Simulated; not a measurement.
## Molecular dynamics, with input and output: CH$_{8}$ClNOSi (part 2 of 3)

Continued. System: CH$_{8}$ClNOSi. Method: UKS revPBE-D4/STO-3G. It belongs to a series of runs on one base structure; here: dynamics from the start.

Geometry of the input (Å):
```
Si -0.2535  -0.9253  -0.0269
Cl -0.1766  0.1826  2.2025
H  -1.0012  -0.1530  -1.0087
H  0.9134  -1.7842  0.0199
N  -1.5007  -2.0393  0.3820
H  1.0520  0.7185  1.0727
O  1.1914  0.5511  -0.1766
C  0.9436  1.7609  -0.8379
H  -1.3482  -2.7866  1.0394
H  -2.4688  -1.7605  0.4029
H  0.7195  1.5484  -1.8848
H  0.0966  2.2942  -0.3982
H  1.8325  2.3932  -0.7864
```

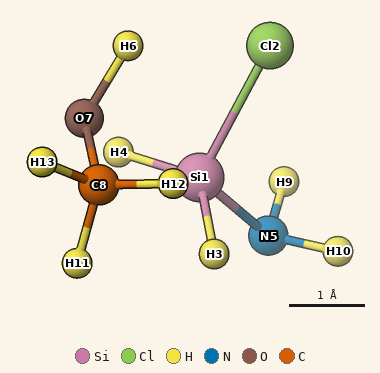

**Figure 1.** The geometry at step 109 of the log (ball-and-stick view, seen at a tilt; atoms are numbered from 1 in the order of the input).

**Log, continued**
```
md step    67: t =    33.50 fs  T =   507.3 K  F+E_penalty+E_count = -24811.32633834 eV  E_kin = 0.721243 eV  conserved = -24810.60509515 eV  (26 SCF iters, 3 dispersion substeps)
md step    68: t =    34.00 fs  T =   582.0 K  F+E_penalty+E_count = -24811.43410302 eV  E_kin = 0.827576 eV  conserved = -24810.60652726 eV  (27 SCF iters, 3 dispersion substeps)
md step    69: t =    34.50 fs  T =   662.9 K  F+E_penalty+E_count = -24811.55049795 eV  E_kin = 0.942565 eV  conserved = -24810.60793285 eV  (27 SCF iters, 3 dispersion substeps)
md step    70: t =    35.00 fs  T =   734.9 K  F+E_penalty+E_count = -24811.65440241 eV  E_kin = 1.044950 eV  conserved = -24810.60945195 eV  (27 SCF iters, 3 dispersion substeps)
md step    71: t =    35.50 fs  T =   782.2 K  F+E_penalty+E_count = -24811.72358171 eV  E_kin = 1.112248 eV  conserved = -24810.61133419 eV  (26 SCF iters, 3 dispersion substeps)
md step    72: t =    36.00 fs  T =   787.3 K  F+E_penalty+E_count = -24811.73285220 eV  E_kin = 1.119443 eV  conserved = -24810.61340901 eV  (26 SCF iters, 3 dispersion substeps)
md step    73: t =    36.50 fs  T =   735.1 K  F+E_penalty+E_count = -24811.65932061 eV  E_kin = 1.045252 eV  conserved = -24810.61406878 eV  (26 SCF iters, 3 dispersion substeps)
md step    74: t =    37.00 fs  T =   630.9 K  F+E_penalty+E_count = -24811.50746832 eV  E_kin = 0.897070 eV  conserved = -24810.61039816 eV  (26 SCF iters, 3 dispersion substeps)
md step    75: t =    37.50 fs  T =   523.3 K  F+E_penalty+E_count = -24811.34668693 eV  E_kin = 0.744085 eV  conserved = -24810.60260143 eV  (26 SCF iters, 3 dispersion substeps)
md step    76: t =    38.00 fs  T =   491.2 K  F+E_penalty+E_count = -24811.29702463 eV  E_kin = 0.698466 eV  conserved = -24810.59855857 eV  (26 SCF iters, 3 dispersion substeps)
md step    77: t =    38.50 fs  T =   570.5 K  F+E_penalty+E_count = -24811.41563181 eV  E_kin = 0.811179 eV  conserved = -24810.60445238 eV  (26 SCF iters, 3 dispersion substeps)
md step    78: t =    39.00 fs  T =   705.0 K  F+E_penalty+E_count = -24811.61608213 eV  E_kin = 1.002480 eV  conserved = -24810.61360227 eV  (26 SCF iters, 3 dispersion substeps)
md step    79: t =    39.50 fs  T =   801.9 K  F+E_penalty+E_count = -24811.75762365 eV  E_kin = 1.140254 eV  conserved = -24810.61736936 eV  (27 SCF iters, 3 dispersion substeps)
md step    80: t =    40.00 fs  T =   811.9 K  F+E_penalty+E_count = -24811.76976455 eV  E_kin = 1.154425 eV  conserved = -24810.61533941 eV  (27 SCF iters, 3 dispersion substeps)
md step    81: t =    40.50 fs  T =   744.5 K  F+E_penalty+E_count = -24811.66961269 eV  E_kin = 1.058566 eV  conserved = -24810.61104639 eV  (27 SCF iters, 3 dispersion substeps)
md step    82: t =    41.00 fs  T =   638.7 K  F+E_penalty+E_count = -24811.51521535 eV  E_kin = 0.908200 eV  conserved = -24810.60701561 eV  (28 SCF iters, 3 dispersion substeps)
md step    83: t =    41.50 fs  T =   535.9 K  F+E_penalty+E_count = -24811.36614678 eV  E_kin = 0.761945 eV  conserved = -24810.60420193 eV  (28 SCF iters, 3 dispersion substeps)
md step    84: t =    42.00 fs  T =   465.8 K  F+E_penalty+E_count = -24811.26527524 eV  E_kin = 0.662367 eV  conserved = -24810.60290781 eV  (28 SCF iters, 3 dispersion substeps)
md step    85: t =    42.50 fs  T =   442.0 K  F+E_penalty+E_count = -24811.23156010 eV  E_kin = 0.628435 eV  conserved = -24810.60312486 eV  (30 SCF iters, 3 dispersion substeps)
md step    86: t =    43.00 fs  T =   461.3 K  F+E_penalty+E_count = -24811.26035196 eV  E_kin = 0.655898 eV  conserved = -24810.60445406 eV  (30 SCF iters, 3 dispersion substeps)
md step    87: t =    43.50 fs  T =   509.6 K  F+E_penalty+E_count = -24811.33067507 eV  E_kin = 0.724534 eV  conserved = -24810.60614129 eV  (30 SCF iters, 3 dispersion substeps)
md step    88: t =    44.00 fs  T =   569.3 K  F+E_penalty+E_count = -24811.41692243 eV  E_kin = 0.809474 eV  conserved = -24810.60744870 eV  (30 SCF iters, 3 dispersion substeps)
md step    89: t =    44.50 fs  T =   627.0 K  F+E_penalty+E_count = -24811.49969481 eV  E_kin = 0.891508 eV  conserved = -24810.60818701 eV  (29 SCF iters, 3 dispersion substeps)
md step    90: t =    45.00 fs  T =   674.4 K  F+E_penalty+E_count = -24811.56782383 eV  E_kin = 0.958958 eV  conserved = -24810.60886601 eV  (29 SCF iters, 3 dispersion substeps)
md step    91: t =    45.50 fs  T =   703.7 K  F+E_penalty+E_count = -24811.61092592 eV  E_kin = 1.000620 eV  conserved = -24810.61030595 eV  (27 SCF iters, 3 dispersion substeps)
md step    92: t =    46.00 fs  T =   701.2 K  F+E_penalty+E_count = -24811.60957128 eV  E_kin = 0.996968 eV  conserved = -24810.61260370 eV  (27 SCF iters, 3 dispersion substeps)
md step    93: t =    46.50 fs  T =   649.2 K  F+E_penalty+E_count = -24811.53691521 eV  E_kin = 0.923128 eV  conserved = -24810.61378673 eV  (28 SCF iters, 3 dispersion substeps)
md step    94: t =    47.00 fs  T =   547.2 K  F+E_penalty+E_count = -24811.38855681 eV  E_kin = 0.778049 eV  conserved = -24810.61050734 eV  (26 SCF iters, 3 dispersion substeps)
md step    95: t =    47.50 fs  T =   438.0 K  F+E_penalty+E_count = -24811.22591004 eV  E_kin = 0.622830 eV  conserved = -24810.60307956 eV  (26 SCF iters, 3 dispersion substeps)
md step    96: t =    48.00 fs  T =   396.0 K  F+E_penalty+E_count = -24811.16211273 eV  E_kin = 0.563029 eV  conserved = -24810.59908418 eV  (26 SCF iters, 3 dispersion substeps)
md step    97: t =    48.50 fs  T =   457.3 K  F+E_penalty+E_count = -24811.25413647 eV  E_kin = 0.650226 eV  conserved = -24810.60391091 eV  (26 SCF iters, 3 dispersion substeps)
md step    98: t =    49.00 fs  T =   576.6 K  F+E_penalty+E_count = -24811.43149802 eV  E_kin = 0.819833 eV  conserved = -24810.61166453 eV  (26 SCF iters, 3 dispersion substeps)
md step    99: t =    49.50 fs  T =   674.8 K  F+E_penalty+E_count = -24811.57455134 eV  E_kin = 0.959509 eV  conserved = -24810.61504284 eV  (26 SCF iters, 3 dispersion substeps)
md step   100: t =    50.00 fs  T =   707.9 K  F+E_penalty+E_count = -24811.62017332 eV  E_kin = 1.006485 eV  conserved = -24810.61368800 eV  (26 SCF iters, 3 dispersion substeps)
md step   101: t =    50.50 fs  T =   679.5 K  F+E_penalty+E_count = -24811.57669799 eV  E_kin = 0.966191 eV  conserved = -24810.61050684 eV  (27 SCF iters, 3 dispersion substeps)
md step   102: t =    51.00 fs  T =   617.8 K  F+E_penalty+E_count = -24811.48590651 eV  E_kin = 0.878418 eV  conserved = -24810.60748851 eV  (27 SCF iters, 3 dispersion substeps)
md step   103: t =    51.50 fs  T =   553.4 K  F+E_penalty+E_count = -24811.39210416 eV  E_kin = 0.786868 eV  conserved = -24810.60523577 eV  (27 SCF iters, 3 dispersion substeps)
md step   104: t =    52.00 fs  T =   510.5 K  F+E_penalty+E_count = -24811.32973303 eV  E_kin = 0.725848 eV  conserved = -24810.60388528 eV  (27 SCF iters, 3 dispersion substeps)
md step   105: t =    52.50 fs  T =   503.1 K  F+E_penalty+E_count = -24811.31890125 eV  E_kin = 0.715331 eV  conserved = -24810.60357061 eV  (29 SCF iters, 3 dispersion substeps)
md step   106: t =    53.00 fs  T =   533.9 K  F+E_penalty+E_count = -24811.36338877 eV  E_kin = 0.759099 eV  conserved = -24810.60428959 eV  (27 SCF iters, 3 dispersion substeps)
md step   107: t =    53.50 fs  T =   595.1 K  F+E_penalty+E_count = -24811.45182508 eV  E_kin = 0.846215 eV  conserved = -24810.60560960 eV  (29 SCF iters, 3 dispersion substeps)
md step   108: t =    54.00 fs  T =   673.6 K  F+E_penalty+E_count = -24811.56453929 eV  E_kin = 0.957717 eV  conserved = -24810.60682252 eV  (27 SCF iters, 3 dispersion substeps)
md step   109: t =    54.50 fs  T =   756.7 K  F+E_penalty+E_count = -24811.68358885 eV  E_kin = 1.075903 eV  conserved = -24810.60768550 eV  (26 SCF iters, 3 dispersion substeps)
md step   110: t =    55.00 fs  T =   834.6 K  F+E_penalty+E_count = -24811.79551635 eV  E_kin = 1.186752 eV  conserved = -24810.60876451 eV  (26 SCF iters, 3 dispersion substeps)
md step   111: t =    55.50 fs  T =   894.9 K  F+E_penalty+E_count = -24811.88334496 eV  E_kin = 1.272463 eV  conserved = -24810.61088167 eV  (26 SCF iters, 3 dispersion substeps)
md step   112: t =    56.00 fs  T =   916.4 K  F+E_penalty+E_count = -24811.91690436 eV  E_kin = 1.302998 eV  conserved = -24810.61390591 eV  (26 SCF iters, 3 dispersion substeps)
md step   113: t =    56.50 fs  T =   873.8 K  F+E_penalty+E_count = -24811.85798055 eV  E_kin = 1.242441 eV  conserved = -24810.61553982 eV  (26 SCF iters, 3 dispersion substeps)
md step   114: t =    57.00 fs  T =   761.7 K  F+E_penalty+E_count = -24811.69525262 eV  E_kin = 1.083075 eV  conserved = -24810.61217723 eV  (26 SCF iters, 3 dispersion substeps)
md step   115: t =    57.50 fs  T =   624.6 K  F+E_penalty+E_count = -24811.49202351 eV  E_kin = 0.888144 eV  conserved = -24810.60387957 eV  (25 SCF iters, 3 dispersion substeps)
md step   116: t =    58.00 fs  T =   546.3 K  F+E_penalty+E_count = -24811.37528016 eV  E_kin = 0.776768 eV  conserved = -24810.59851223 eV  (27 SCF iters, 3 dispersion substeps)
md step   117: t =    58.50 fs  T =   576.5 K  F+E_penalty+E_count = -24811.42240486 eV  E_kin = 0.819766 eV  conserved = -24810.60263934 eV  (27 SCF iters, 3 dispersion substeps)
md step   118: t =    59.00 fs  T =   677.2 K  F+E_penalty+E_count = -24811.57367768 eV  E_kin = 0.962877 eV  conserved = -24810.61080026 eV  (26 SCF iters, 3 dispersion substeps)
md step   119: t =    59.50 fs  T =   766.1 K  F+E_penalty+E_count = -24811.70426134 eV  E_kin = 1.089347 eV  conserved = -24810.61491456 eV  (26 SCF iters, 3 dispersion substeps)
md step   120: t =    60.00 fs  T =   791.8 K  F+E_penalty+E_count = -24811.73987460 eV  E_kin = 1.125801 eV  conserved = -24810.61407367 eV  (27 SCF iters, 3 dispersion substeps)
md step   121: t =    60.50 fs  T =   751.8 K  F+E_penalty+E_count = -24811.68017174 eV  E_kin = 1.068961 eV  conserved = -24810.61121053 eV  (27 SCF iters, 3 dispersion substeps)
md step   122: t =    61.00 fs  T =   670.1 K  F+E_penalty+E_count = -24811.56130165 eV  E_kin = 0.952859 eV  conserved = -24810.60844299 eV  (27 SCF iters, 3 dispersion substeps)
md step   123: t =    61.50 fs  T =   574.8 K  F+E_penalty+E_count = -24811.42359171 eV  E_kin = 0.817288 eV  conserved = -24810.60630375 eV  (28 SCF iters, 3 dispersion substeps)
md step   124: t =    62.00 fs  T =   489.3 K  F+E_penalty+E_count = -24811.30039915 eV  E_kin = 0.695724 eV  conserved = -24810.60467525 eV  (27 SCF iters, 3 dispersion substeps)
md step   125: t =    62.50 fs  T =   431.6 K  F+E_penalty+E_count = -24811.21717652 eV  E_kin = 0.613611 eV  conserved = -24810.60356526 eV  (27 SCF iters, 3 dispersion substeps)
md step   126: t =    63.00 fs  T =   413.2 K  F+E_penalty+E_count = -24811.19077011 eV  E_kin = 0.587488 eV  conserved = -24810.60328187 eV  (27 SCF iters, 3 dispersion substeps)
md step   127: t =    63.50 fs  T =   437.2 K  F+E_penalty+E_count = -24811.22569049 eV  E_kin = 0.621681 eV  conserved = -24810.60400996 eV  (27 SCF iters, 3 dispersion substeps)
md step   128: t =    64.00 fs  T =   496.9 K  F+E_penalty+E_count = -24811.31188583 eV  E_kin = 0.706459 eV  conserved = -24810.60542706 eV  (26 SCF iters, 3 dispersion substeps)
md step   129: t =    64.50 fs  T =   577.9 K  F+E_penalty+E_count = -24811.42885604 eV  E_kin = 0.821741 eV  conserved = -24810.60711517 eV  (29 SCF iters, 3 dispersion substeps)
md step   130: t =    65.00 fs  T =   662.2 K  F+E_penalty+E_count = -24811.55072611 eV  E_kin = 0.941618 eV  conserved = -24810.60910813 eV  (27 SCF iters, 3 dispersion substeps)
md step   131: t =    65.50 fs  T =   727.7 K  F+E_penalty+E_count = -24811.64634438 eV  E_kin = 1.034622 eV  conserved = -24810.61172238 eV  (27 SCF iters, 3 dispersion substeps)
md step   132: t =    66.00 fs  T =   747.8 K  F+E_penalty+E_count = -24811.67771808 eV  E_kin = 1.063322 eV  conserved = -24810.61439618 eV  (27 SCF iters, 3 dispersion substeps)
md step   133: t =    66.50 fs  T =   701.0 K  F+E_penalty+E_count = -24811.61144940 eV  E_kin = 0.996739 eV  conserved = -24810.61471055 eV  (27 SCF iters, 3 dispersion substeps)
md step   134: t =    67.00 fs  T =   593.8 K  F+E_penalty+E_count = -24811.45424985 eV  E_kin = 0.844308 eV  conserved = -24810.60994218 eV  (26 SCF iters, 3 dispersion substeps)
md step   135: t =    67.50 fs  T =   481.3 K  F+E_penalty+E_count = -24811.28634762 eV  E_kin = 0.684276 eV  conserved = -24810.60207173 eV  (27 SCF iters, 3 dispersion substeps)
md step   136: t =    68.00 fs  T =   440.2 K  F+E_penalty+E_count = -24811.22500898 eV  E_kin = 0.625947 eV  conserved = -24810.59906160 eV  (27 SCF iters, 3 dispersion substeps)
md step   137: t =    68.50 fs  T =   498.6 K  F+E_penalty+E_count = -24811.31332210 eV  E_kin = 0.709005 eV  conserved = -24810.60431733 eV  (28 SCF iters, 3 dispersion substeps)
md step   138: t =    69.00 fs  T =   607.4 K  F+E_penalty+E_count = -24811.47488248 eV  E_kin = 0.863694 eV  conserved = -24810.61118878 eV  (27 SCF iters, 3 dispersion substeps)
md step   139: t =    69.50 fs  T =   695.4 K  F+E_penalty+E_count = -24811.60253163 eV  E_kin = 0.988827 eV  conserved = -24810.61370450 eV  (27 SCF iters, 3 dispersion substeps)
md step   140: t =    70.00 fs  T =   727.4 K  F+E_penalty+E_count = -24811.64662136 eV  E_kin = 1.034293 eV  conserved = -24810.61232872 eV  (27 SCF iters, 3 dispersion substeps)
md step   141: t =    70.50 fs  T =   708.3 K  F+E_penalty+E_count = -24811.61699377 eV  E_kin = 1.007146 eV  conserved = -24810.60984778 eV  (28 SCF iters, 3 dispersion substeps)
md step   142: t =    71.00 fs  T =   659.5 K  F+E_penalty+E_count = -24811.54557455 eV  E_kin = 0.937651 eV  conserved = -24810.60792325 eV  (28 SCF iters, 3 dispersion substeps)
md step   143: t =    71.50 fs  T =   600.4 K  F+E_penalty+E_count = -24811.46051761 eV  E_kin = 0.853736 eV  conserved = -24810.60678150 eV  (29 SCF iters, 3 dispersion substeps)
md step   144: t =    72.00 fs  T =   544.5 K  F+E_penalty+E_count = -24811.38018526 eV  E_kin = 0.774209 eV  conserved = -24810.60597652 eV  (29 SCF iters, 3 dispersion substeps)
md step   145: t =    72.50 fs  T =   501.2 K  F+E_penalty+E_count = -24811.31778787 eV  E_kin = 0.712706 eV  conserved = -24810.60508185 eV  (28 SCF iters, 3 dispersion substeps)
md step   146: t =    73.00 fs  T =   480.5 K  F+E_penalty+E_count = -24811.28744664 eV  E_kin = 0.683262 eV  conserved = -24810.60418428 eV  (28 SCF iters, 3 dispersion substeps)
md step   147: t =    73.50 fs  T =   492.0 K  F+E_penalty+E_count = -24811.30336960 eV  E_kin = 0.699542 eV  conserved = -24810.60382798 eV  (27 SCF iters, 3 dispersion substeps)
md step   148: t =    74.00 fs  T =   539.8 K  F+E_penalty+E_count = -24811.37201945 eV  E_kin = 0.767567 eV  conserved = -24810.60445269 eV  (28 SCF iters, 3 dispersion substeps)
md step   149: t =    74.50 fs  T =   618.3 K  F+E_penalty+E_count = -24811.48526106 eV  E_kin = 0.879192 eV  conserved = -24810.60606857 eV  (28 SCF iters, 3 dispersion substeps)
these checks for a lower state are left out or cut short: starts, cluster_reference, orbital_swaps, neighbouring_geometries, increment
578 factors; integrals over basis functions are off by at most 1.7e-5 eV
mean field -24810.82402125 eV, -911.7809654005 hartree, gradient 1.0e-5 eV, S^2 0.000000; 0 other end points of the search recorded, 0 dependent functions left out
the calculation of the forces begins
reference -24810.82405548 eV, -911.7809666585 hartree; 30, 30 occupied and 11, 11 virtual orbitals, 578 factors
578 factors; integrals over basis functions are off by at most 1.7e-5 eV
mean field evaluation 1184: about -24809.5106 eV, gradient 1.2e1 eV
mean field -24810.82402125 eV, -911.7809654005 hartree, gradient 1.0e-5 eV, S^2 0.000000; 1 other end points of the search recorded, 0 dependent functions left out
the calculation of the forces begins
reference -24810.82405548 eV, -911.7809666585 hartree; 30, 30 occupied and 11, 11 virtual orbitals, 578 factors
md step   150: t =    75.00 fs  T =   710.6 K  F+E_penalty+E_count = -24811.61893001 eV  E_kin = 1.010406 eV  conserved = -24810.60852417 eV  (27 SCF iters, 3 dispersion substeps)
```

Cost: the revPBE-D4/STO-3G dynamics run behind this (13 atoms in its input) took 9.9 min on one thread of Arm Neoverse V1, with a peak memory of 0.11 GiB. Command: `dft run input.yaml --threads 1 --pin off --max-ram 2048MiB --backend cpu --events-out ev --progress --plain --runs-dir out`. The host was shared, so the time is rough. The program was a development build.
